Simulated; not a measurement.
# GeH4OS2: rigid scan of one bond length from a Python script

How does the energy of GeH4OS2 change as one bond is stretched? Aim: a rigid scan of one bond length, for GeH4OS2, run from a script.

All numbers are computed with an electronic-structure code through its Python package. Level of theory: PBE0+D3(BJ)/def2-SVP.

### Step 1. The system

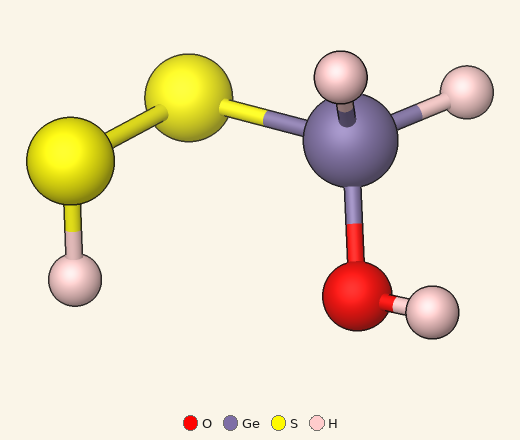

The starting structure, viewed from a chosen angle; oxygen red, germanium purple, sulfur yellow, hydrogen pink.

The script holds or builds the structure itself.

### Step 2. Script

Input file scan_geh4os2.py:

```python
"""Stretching a bond of GeH4OS2, the rest held rigid."""

from dataclasses import dataclass

import dft as az
from ase import Atoms
import matplotlib.pyplot as plt
import numpy as np


@dataclass(frozen=True)
class Options:
    basis_set: str = "def2-SVP"
    functional: str = "pbe0"
    dispersion: str = "d3bj"


settings = Options()


def main() -> None:
    atoms = Atoms(["O", "Ge", "S", "S", "H", "H", "H", "H"], positions=[
        (-1.2836, 0.7382, -0.1068),
        (0.436, 0.7294, 0.1228),
        (0.958, -1.1401, 1.1675),
        (0.3709, -2.3392, -0.4309),
        (-1.4869, 1.6112, -0.6444),
        (0.8783, 1.9674, 0.9728),
        (1.1795, 0.782, -1.2481),
        (-0.96, -2.406, 0.1114),
    ])
    mol = az.Crystal.molecule_from_ase(atoms)

    symbols = [site.symbol for site in mol.cartesian_sites]
    start = np.array([site.position_ang for site in mol.cartesian_sites])
    axis = (start[5] - start[1]) / np.linalg.norm(start[5] - start[1])
    moving = [5]
    lengths, energies = [1.378, 1.44, 1.503, 1.565, 1.628, 1.691, 1.753, 1.847], []
    for length in lengths:
        xyz = start.copy()
        xyz[moving] += (length - np.linalg.norm(start[5] - start[1])) * axis
        point = az.Crystal.molecule()
        for symbol, xyz in zip(symbols, xyz):
            point = point.atom(symbol, xyz.tolist())
        job = (
            point.calculation()
            .basis(gaussian=settings.basis_set)
            .functional(settings.functional, dispersion=settings.dispersion)
            .scf(lower_state_search="standard")
        )
        data = job.run(threads=1, backend="cpu").report
        energies.append(data["free_energy_ev"])
        print(f"r = {length:6.3f} A  E = {energies[-1]:.5f} eV  <S^2> = {abs(data['mean_field']['state']['spin_squared']):.3f}")

    # quartic fit about the minimum
    fit = np.polynomial.Polynomial.fit(lengths, np.array(energies) - min(energies), 4).convert()
    roots = [r.real for r in fit.deriv().roots() if abs(r.imag) < 1e-9 and fit.deriv(2)(r.real) > 0]
    r_e = min(roots, key=lambda r: abs(r - lengths[int(np.argmin(energies))]))
    print(f"minimum of the fit at {r_e:.4f} A, force constant {fit.deriv(2)(r_e):.2f} eV/A^2")
    plt.figure(figsize=(4.5, 3))
    plt.plot(lengths, np.array(energies) - min(energies), "o-")
    plt.xlabel("bond length (A)")
    plt.ylabel("E - E(min) (eV)")
    plt.tight_layout()
    plt.savefig("scan.png", dpi=100)


if __name__ == "__main__":
    main()
```

### Step 3. Launch

Run with:

```sh
$ python scan_geh4os2.py
```

The program printed:

```text
r =  1.378 A  E = -80269.24174 eV  <S^2> = 0.000
r =  1.440 A  E = -80269.43629 eV  <S^2> = 0.000
r =  1.503 A  E = -80269.53097 eV  <S^2> = 0.000
r =  1.565 A  E = -80269.54629 eV  <S^2> = 0.000
r =  1.628 A  E = -80269.50162 eV  <S^2> = 0.000
r =  1.691 A  E = -80269.41125 eV  <S^2> = 0.000
r =  1.753 A  E = -80269.28934 eV  <S^2> = 0.000
r =  1.847 A  E = -80269.06248 eV  <S^2> = 0.000
minimum of the fit at 1.5477 A, force constant 16.60 eV/A^2
```

It took 18 s on 1 thread of Intel Xeon 6975P-C (Granite Rapids), shared host; peak memory 0.34 GiB.

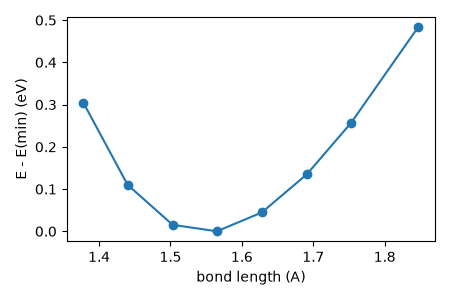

scan.png, as the script drew it.

Lines on the test bed's own set-up are left out of the output.

### Step 4. What each run gave

One row for each of the 8 runs:

```
run  distance (Å)  energy from run 4 (eV)  SCF cycles  CPU time (s)
  1          1.38                  0.3045          17           2.1
  2          1.44                  0.1100          17           2.1
  3          1.50                  0.0153          17           2.2
  4          1.56                  0.0000          17           2.1
  5          1.63                  0.0447          17           2.2
  6          1.69                  0.1350          17           2.1
  7          1.75                  0.2569          17           2.1
  8          1.85                  0.4838          17           2.2
```

### Step 5. Results

| quantity | value |
| --- | --- |
| bond length at the fit's minimum | 1.5477 Å |
| runs compared | 8 |
| range of energy | 0.484 eV |
| lowest point, distance (Å) | 1.56 |

In words: The lowest point, at 1.56, lies inside the range. The ends stand 0.305 and 0.484 eV above it. The distance scanned is the script's pair 1, 5. The rest of the molecule is held rigid at a force-field or estimated start geometry, and the basis set is modest; single-reference methods fail as a bond breaks. The orbitals are restricted, so S² is zero by construction.
